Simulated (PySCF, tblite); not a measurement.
# C₅H₁₁BrSi: geometry, infrared bands and NMR shifts

What infrared bands and NMR shifts should C₅H₁₁BrSi (`C[SiH](C)C/C=C\Br`) show?

Programs: tblite 0.8.0 and PySCF 2.14.0, with density-fitted response routines of our own. Each step states its level of theory. These are calculated values for one molecule in the gas phase, unless marked as measured. Atoms count from 0, in the outputs and in this text.

### Step 1. The starting structure

18 atoms, charge 0, multiplicity 1; geometry from: force field or distance geometry start.

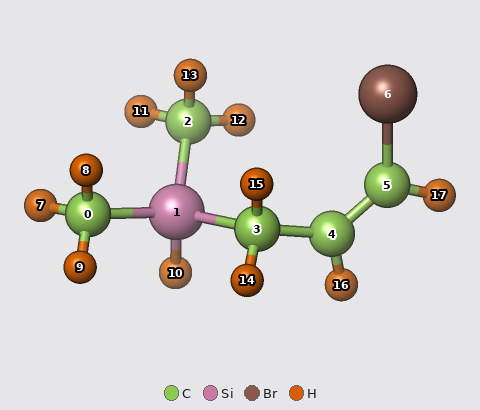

The starting geometry (carbon green, silicon pink, bromine brown, hydrogen orange), atoms numbered.

### Step 2. Geometry optimisation with GFN2-xTB

What the job is given:

```
{"job": {"kind": "relax", "xc": "GFN2-xTB", "basis": "xTB"}, "charge": 0, "multiplicity": 1}
C     -2.372800    -0.927600    -0.235800
Si    -0.828500     0.069000    -0.497600
C     -0.868300     1.635200     0.506800
C      0.684200    -0.967200    -0.023600
C      2.006600    -0.311300    -0.282900
C      2.871800     0.170500     0.605400
Br     2.679500     0.197500     2.446300
H     -3.256300    -0.341900    -0.524900
H     -2.493000    -1.212000     0.816500
H     -2.367200    -1.841700    -0.828800
H     -0.722600     0.410800    -1.931400
H     -1.755600     2.235800     0.235700
H      0.009600     2.247800     0.335200
H     -0.927900     1.424000     1.572400
H      0.647800    -1.900600    -0.585600
H      0.583700    -1.261300     1.048600
H      2.288900    -0.235000    -1.338400
H      3.811200     0.614400     0.290400
```

Launch:

```console
> OMP_NUM_THREADS=1 python probes_run.py task.json out
```

The driver reads the jobs from task.json and runs them one after another.

The program printed:

```text
step      E/eV     max force
  0    -600.86388    1.167
  1    -600.93682    0.401
  2    -600.95096    0.250
  3    -600.95842    0.255
  4    -600.96683    0.261
  5    -600.97266    0.234
  6    -600.97593    0.131
  7    -600.97769    0.098
  8    -600.97953    0.173
  9    -600.98174    0.181
 10    -600.98375    0.116
 11    -600.98509    0.071
 12    -600.98595    0.081
 13    -600.98672    0.074
 14    -600.98754    0.075
 15    -600.98836    0.068
 16    -600.98904    0.057
 17    -600.98958    0.051
 18    -600.99002    0.049
 19    -600.99038    0.054
 20    -600.99065    0.043
 21    -600.99089    0.039
 22    -600.99112    0.039
 23    -600.99135    0.040
 24    -600.99159    0.043
 25    -600.99187    0.049
 26    -600.99231    0.079
 27    -600.99295    0.090
 28    -600.99372    0.067
 29    -600.99438    0.065
 30    -600.99481    0.049
 31    -600.99510    0.052
 32    -600.99535    0.040
 33    -600.99558    0.043
 34    -600.99586    0.048
 35    -600.99625    0.056
 36    -600.99683    0.087
 37    -600.99751    0.097
 38    -600.99814    0.064
 39    -600.99858    0.046
 40    -600.99893    0.047
 41    -600.99930    0.068
 42    -600.99971    0.072
 43    -601.00018    0.059
 44    -601.00065    0.076
 45    -601.00106    0.058
 46    -601.00138    0.038
 47    -601.00168    0.033
 48    -601.00201    0.064
 49    -601.00234    0.066
 50    -601.00257    0.033
 51    -601.00268    0.020
 52    -601.00276    0.027
 53    -601.00287    0.041
 54    -601.00298    0.036
 55    -601.00306    0.018
 56    -601.00311    0.017
 57    -601.00316    0.021
 58    -601.00322    0.029
 59    -601.00329    0.025
 60    -601.00335    0.015
 61    -601.00338    0.016
 62    -601.00343    0.020
 63    -601.00351    0.032
 64    -601.00360    0.033
 65    -601.00367    0.018
 66    -601.00370    0.010
```

The steps of the relaxation: (not every step is listed)

| step | energy from step 0 (eV) | largest force (eV/Å) |
| --- | --- | --- |
| 0 | 0.0000 | 1.1673 |
| 1 | -0.0729 | 0.4007 |
| 2 | -0.0871 | 0.2501 |
| 3 | -0.0945 | 0.2551 |
| 4 | -0.1029 | 0.2609 |
| 5 | -0.1088 | 0.2341 |
| 6 | -0.1120 | 0.1312 |
| 7 | -0.1138 | 0.0977 |
| 8 | -0.1156 | 0.1729 |
| 13 | -0.1228 | 0.0738 |
| 18 | -0.1261 | 0.0492 |
| 23 | -0.1275 | 0.0402 |
| 28 | -0.1298 | 0.0668 |
| 33 | -0.1317 | 0.0426 |
| 38 | -0.1343 | 0.0643 |
| 43 | -0.1363 | 0.0585 |
| 48 | -0.1381 | 0.0645 |
| 53 | -0.1390 | 0.0407 |
| 58 | -0.1393 | 0.0291 |
| 61 | -0.1395 | 0.0157 |
| 62 | -0.1395 | 0.0203 |
| 63 | -0.1396 | 0.0318 |
| 64 | -0.1397 | 0.0334 |
| 65 | -0.1398 | 0.0179 |
| 66 | -0.1398 | 0.0101 |

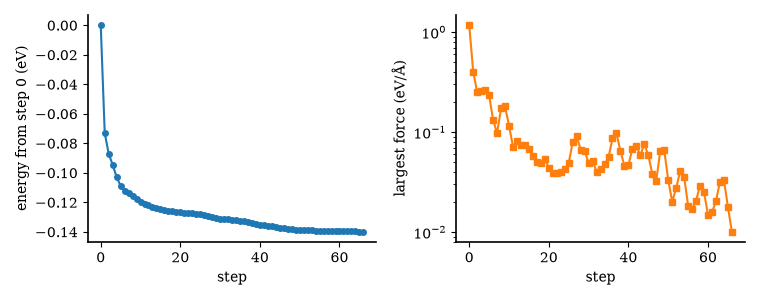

Energy and largest force along the relaxation.

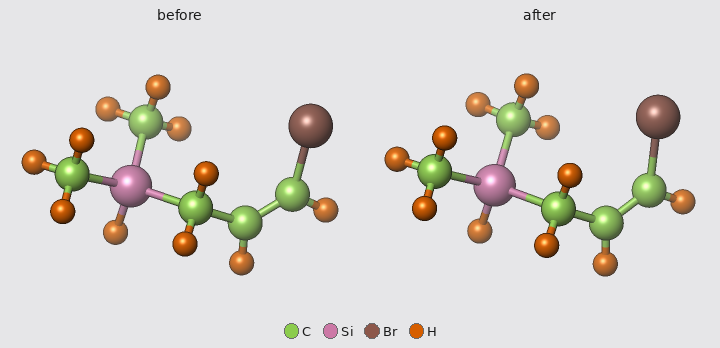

The geometry before (left) and after (right).

Distances of close pairs at the start and the end, largest changes first:

```
  bond  before (Å)  after (Å)  change (Å)
C5–Br6       1.851      1.899      +0.048
C0–Si1       1.857      1.900      +0.044
Si1–C2       1.861      1.899      +0.038
Si1–C3       1.894      1.928      +0.034
C3–H15       1.116      1.090      -0.026
 C3–C4       1.499      1.476      -0.023
C2–H11       1.105      1.086      -0.019
 C0–H7       1.099      1.085      -0.013
```

The end geometry stands in the next job.

### Step 3. Infrared spectrum with GFN2-xTB

What the job is given:

```
{"job": {"kind": "ir", "xc": "GFN2-xTB", "basis": "xTB"}, "charge": 0, "multiplicity": 1}
C     -2.380476    -0.934006    -0.221177
Si    -0.794231     0.068253    -0.520626
C     -0.757444     1.632863     0.554111
C      0.703660    -1.054761    -0.060083
C      1.984521    -0.370532    -0.324409
C      2.734544     0.270440     0.558041
Br     2.300935     0.385871     2.403148
H     -3.257382    -0.356283    -0.495380
H     -2.486833    -1.214483     0.822931
H     -2.393349    -1.846611    -0.809377
H     -0.675691     0.427153    -1.946737
H     -1.602720     2.279550     0.338975
H      0.146757     2.209468     0.380972
H     -0.789850     1.391587     1.613232
H      0.649642    -1.971028    -0.647274
H      0.631708    -1.325509     0.993388
H      2.324741    -0.366396    -1.352207
H      3.652708     0.780740     0.320865
```

The program printed:

```text
mode    cm-1     km/mol
  1      28.3      0.75
  2      46.9      0.97
  3     113.6      0.37
  4     115.3      0.36
  5     128.9      0.24
  6     164.6      1.12
  7     171.7      2.89
  8     221.8      6.50
  9     235.1      4.51
 10     404.0      2.48
 11     473.1     12.76
 12     613.6     66.40
 13     616.6     76.63
 14     640.8     29.18
 15     660.3      7.26
 16     712.4     44.65
 17     757.2      8.70
 18     765.6      6.00
 19     791.0      6.39
 20     802.6      1.93
 21     835.7    133.68
 22     849.3    193.86
 23     861.1    260.66
 24     874.9     11.26
 25    1039.9     39.10
 26    1125.0      3.23
 27    1191.4     91.22
 28    1228.4     21.31
 29    1283.2     73.75
 30    1374.0     16.08
 31    1376.5      8.18
 32    1459.6      3.85
 33    1478.1      4.12
 34    1483.1      0.80
 35    1484.9      3.26
 36    1490.1      1.65
 37    1668.1     38.31
 38    2159.7    343.64
 39    2988.8     36.94
 40    2992.3     19.23
 41    3034.0      8.76
 42    3038.1     46.88
 43    3039.3     28.45
 44    3042.2     13.44
 45    3045.4     19.56
 46    3047.7     24.97
 47    3050.6     37.03
 48    3096.8     18.03
```

Which atoms move in the most intense modes:

```
cm⁻¹  km/mol                                  atoms
 614    66.4                               H10 56 %
 617    76.6                      H10 52 %, C3 10 %
 836   133.7  H12 33 %, H13 19 %, Si1 15 %, C2 14 %
 849   193.9             H9 19 %, Si1 17 %, H8 13 %
 861   260.7            H7 21 %, H11 19 %, Si1 16 %
1191    91.2            H14 41 %, C3 25 %, H15 21 %
1283    73.8            H16 47 %, H17 23 %, C5 14 %
2160   343.6                               H10 97 %
```

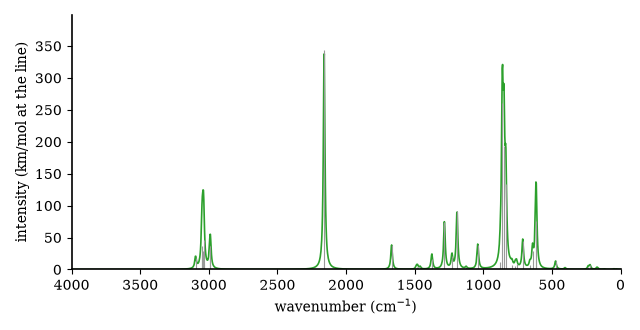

The infrared spectrum from these modes, unscaled. Lines are broadened to a width of 14 cm⁻¹ (Lorentzian).

### Step 4. NMR shieldings: PBE0/pcSseg-1

Same as in step 3 but for these lines:

```diff
@@ -1,2 +1,2 @@
-{"job": {"kind": "ir", "xc": "GFN2-xTB", "basis": "xTB"}, "charge": 0, "multiplicity": 1}
+{"job": {"kind": "nmr", "xc": "PBE0", "basis": "pcSseg-1"}, "charge": 0, "multiplicity": 1}
 C     -2.380476    -0.934006    -0.221177
```

Level: GIAO PBE0/pcSseg-1 NMR shielding, non-relativistic, gas phase.

The program printed:

```text
coarse grid: 66840 points
cycle   1  E = -3059.7606081365  dE = -7.259e-01  |g| = 8.378e-01  |ddm| = 3.820e+00
cycle   2  E = -3059.7452184814  dE =  1.539e-02  |g| = 6.549e-01  |ddm| = 8.546e-01
cycle   3  E = -3059.8225848611  dE = -7.737e-02  |g| = 1.874e-01  |ddm| = 6.351e-01
cycle   4  E = -3059.8305390125  dE = -7.954e-03  |g| = 7.464e-02  |ddm| = 2.174e-01
cycle   5  E = -3059.8318962619  dE = -1.357e-03  |g| = 1.161e-02  |ddm| = 6.502e-02
cycle   6  E = -3059.8319281512  dE = -3.189e-05  |g| = 2.864e-03  |ddm| = 1.331e-02
cycle   7  E = -3059.8319302713  dE = -2.120e-06  |g| = 1.103e-03  |ddm| = 4.228e-03
final grid: 140136 points
cycle   8  E = -3059.8319024525  dE =  1.736e-07  |g| = 1.516e-03  |ddm| = 3.438e-03
cycle   9  E = -3059.8319018366  dE =  6.159e-07  |g| = 2.151e-03  |ddm| = 3.781e-03
cycle  10  E = -3059.8319030401  dE = -1.204e-06  |g| = 1.119e-04  |ddm| = 2.285e-03
cycle  11  E = -3059.8319030432  dE = -3.115e-09  |g| = 1.914e-05  |ddm| = 9.842e-05
cycle  12  E = -3059.8319030433  dE = -7.822e-11  |g| = 9.904e-06  |ddm| = 2.905e-05
converged SCF energy = -3059.8319030433

GIAO shielding tensors (ppm)
atom      isotropic    diamagn.    paramagn.     s11        s22        s33       span
  0 C      189.844     253.427     -63.583    185.589    188.945    194.998      9.409
  1 Si     366.124     880.946    -514.822    330.534    378.965    388.873     58.339
  2 C      191.161     254.166     -63.004    186.577    190.565    196.342      9.766
  3 C      163.588     253.865     -90.277    143.115    170.031    177.619     34.504
  4 C       45.288     256.357    -211.069    -73.016     53.921    154.959    227.975
  5 C       61.149     250.511    -189.362    -31.135     95.231    119.351    150.486
  6 Br    2191.018    3124.529    -933.511   1615.422   2198.695   2758.937   1143.515
  7 H       31.536      29.465       2.071     26.764     28.509     39.335     12.571
  8 H       31.535      31.270       0.265     27.023     30.013     37.568     10.545
  9 H       31.567      30.319       1.248     26.713     28.914     39.075     12.362
 10 H       27.370      30.467      -3.097     24.315     25.275     32.521      8.207
 11 H       31.752      30.231       1.521     26.591     28.602     40.062     13.471
 12 H       31.304      31.967      -0.663     26.181     30.732     36.999     10.818
 13 H       31.435      31.913      -0.478     26.936     30.394     36.976     10.040
 14 H       30.112      31.582      -1.470     25.132     28.520     36.683     11.551
 15 H       29.225      32.292      -3.067     24.443     30.216     33.017      8.574
 16 H       25.281      30.880      -5.598     22.683     25.879     27.282      4.598
 17 H       25.577      29.020      -3.443     20.137     26.555     30.040      9.902
```

Run time: 49 s. Hardware: 1 thread of Arm Neoverse V1, shared host; peak memory 0.89 GiB.

The references, computed at this level on geometries of the same kind, shield at (ppm): 1H TMS 31.72, 13C TMS 186.9, 29Si TMS 349.2, 79Br HBr 2622. Their shielding less the atom's gives the shift. The references are single molecules in the gas phase. Atoms listed in one row are averaged.

```csv
atoms,environment,σ (ppm),δ (ppm),δ scaled to CDCl3
C4,alkene CH,45.3,141.6,136.3
C5,alkene CH,61.1,125.8,106.0
C3,allylic sp3 CH2 bonded to Si,163.6,23.3,20.9
"C0, C2",methyl carbon bonded to Si,190.5,-3.6,-5.4
H16,hydrogen on an alkene CH,25.28,6.44,6.17
H17,hydrogen on an alkene CH,25.58,6.14,5.89
H10,hydrogen on a silicon bonded to 3 C,27.37,4.35,–
"H14, H15",hydrogen on an allylic sp3 CH2 bonded to Si,29.67,2.05,2.04
"H7, H8, H9, H11, H12, H13",hydrogen on a methyl carbon bonded to Si,31.52,0.20,0.29
Si1,"silicon bonded to 3 C, H",366.1,-17.0,–
Br6,bromine bonded to C,2191,431,–
```

The scaled column applies a straight-line fit of computed shieldings to shifts measured in CDCl3, with any fitted terms for Cl, Br or S neighbours (root-mean-square error 0.16 ppm for H, 1.9 ppm for C).

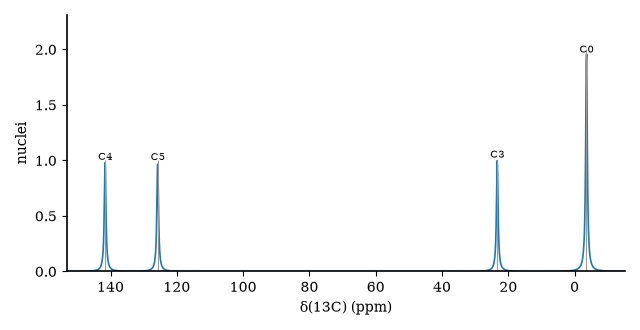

13C lines at the computed shifts, without couplings. Lines are broadened to a width of 0.58 ppm (Lorentzian).

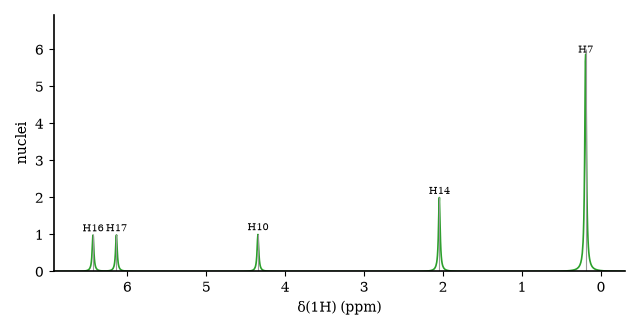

1H lines at the computed shifts, without couplings. Lines are broadened to a width of 0.02 ppm (Lorentzian).

The run also stored atomic charges by several schemes (e):

```csv
atoms,Mulliken,IAO,Hirshfeld,ESP fit
"C0, C2",-0.62,-0.72,-0.22,-0.74
Si1,0.78,0.93,0.38,0.87
C3,-0.46,-0.54,-0.16,-0.42
C4,-0.16,-0.13,-0.04,0.07
C5,-0.11,-0.25,-0.06,-0.43
Br6,-0.14,-0.01,-0.01,-0.03
```

Mulliken charges:

C0 -0.62; Si1 0.78; C2 -0.61; C3 -0.46; C4 -0.16; C5 -0.11; Br6 -0.14; H7 0.14; H8 0.14; H9 0.14; H10 -0.08; H11 0.14; H12 0.15; H13 0.14; H14 0.15; H15 0.16; H16 0.12; H17 0.14

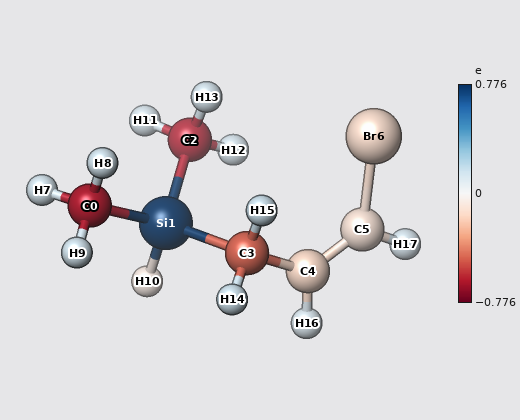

Mulliken charges, as colours on the atoms.

Mayer bond orders: C0–Si1 0.96, Si1–C2 0.98, Si1–C3 0.86, C3–C4 1.07, C4–C5 1.85, C5–Br6 1.03.

The fields below are evaluated on a grid from the run's orbitals.

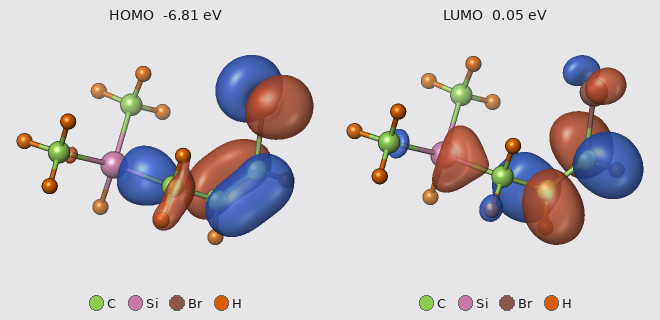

Frontier orbitals at PBE0/pcSseg-1; each surface holds 70 % of the orbital's density, blue and red mark the sign.

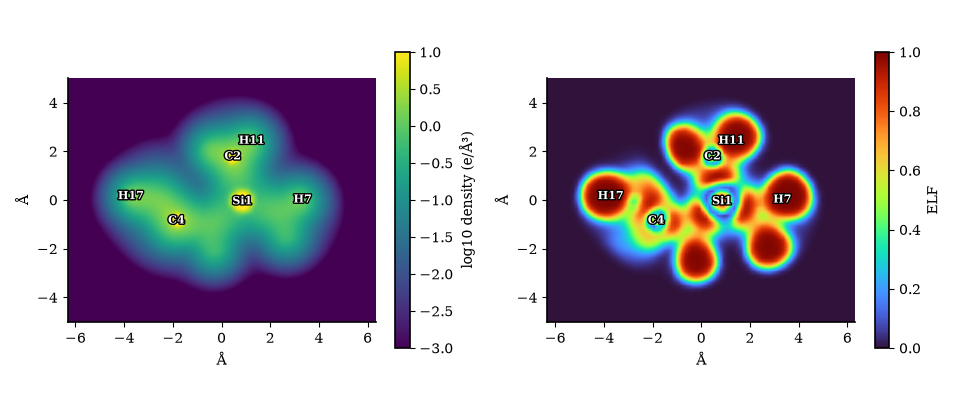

Density (left) and ELF (right) in a plane through or near 6 of the atoms.

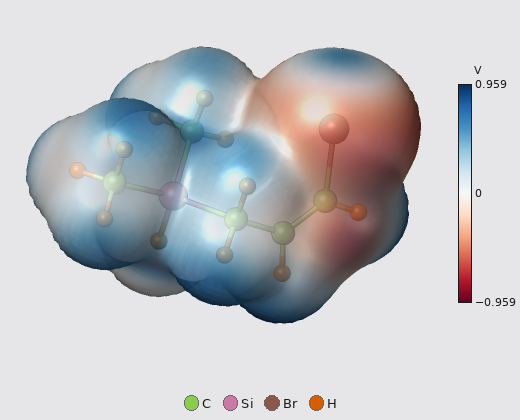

Electrostatic potential on the surface of density 0.002 e/bohr³; red is low, blue high. It runs from -0.63 V near Br6 to 0.96 V near H17.

### Step 5. Results

| quantity | value |
| --- | --- |
| strongest single infrared mode (GFN2-xTB) | 2160 cm⁻¹, 344 km/mol |
| zero-point energy (GFN2-xTB) | 88.8 kcal/mol |
| 13C shifts against TMS (PBE0/pcSseg-1, means over atoms taken as alike) | 141.6, 125.8, 23.3, -3.6 ppm |
| 1H shifts against TMS (PBE0/pcSseg-1, means over atoms taken as alike) | 6.44, 6.14, 4.35, 2.05, 0.20 ppm |
| 29Si shifts against TMS (PBE0/pcSseg-1) | -17.0 ppm |
| 79Br shifts against HBr (PBE0/pcSseg-1) | 431 ppm |
| surface potential, least and greatest | -0.63 V and 0.96 V |

What this shows: Over 66 steps the energy fell by 0.140 eV; of the close pairs, C5–Br6 changed most, 1.851 to 1.899 Å. No mode is imaginary among the 48: a minimum at this level. The strongest single mode, at 2160 cm⁻¹, moves mainly H10. GFN2-xTB is a fitted tight-binding method: band positions and strengths are rough. Its intensities can rank the bands wrongly. C5 stands next to heavy halogen, whose spin-orbit shielding this run leaves out, so the computed shift lies too far downfield, most of all for carbon beside Br or I. At PBE0/pcSseg-1: The largest span, 1144 ppm, is at Br6, where the paramagnetic term is -934 ppm. Spin-orbit coupling is left out, which matters for shieldings and couplings at and beside the heavy atoms.
